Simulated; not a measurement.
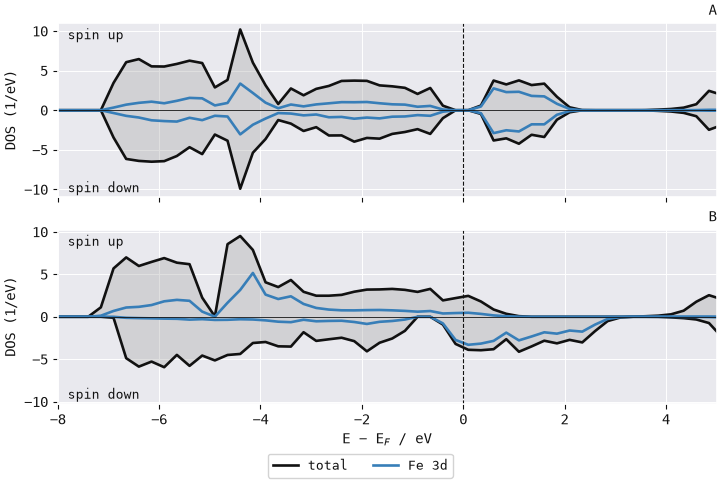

Spin-resolved densities of states of FeAgS₂, space group P1, 8 atoms in the cell, in two magnetic states on the same cell (spin down negative; each from its own Fermi level). Method: DFT with r2SCAN, PAW plane waves, spin-polarised, 4×4×4 k mesh, 500 eV cutoff, Fermi-Dirac smearing of 0.1 eV.

> Which panel is which state: ferromagnetic and antiferromagnetic?

A is antiferromagnetic (net moment 0.0 μB, local moments 7.3 μB in all, gap 0.44 eV); B is ferromagnetic (net moment 7.4 μB, local moments 7.5 μB in all, metal). Unequal spin channels mark a net moment; equal ones mean that moments cancel or are absent.

> Which of these states is lowest in energy?

The antiferromagnetic one; the ferromagnetic state lies 135 meV an atom higher. Other orders weren't compared here.

Of two timed runs behind this (inputs of 8 atoms), the shorter needed 2.3 min of wall time and the longer 3.1 min, on 2 threads (processor not recorded). The program was a development build.
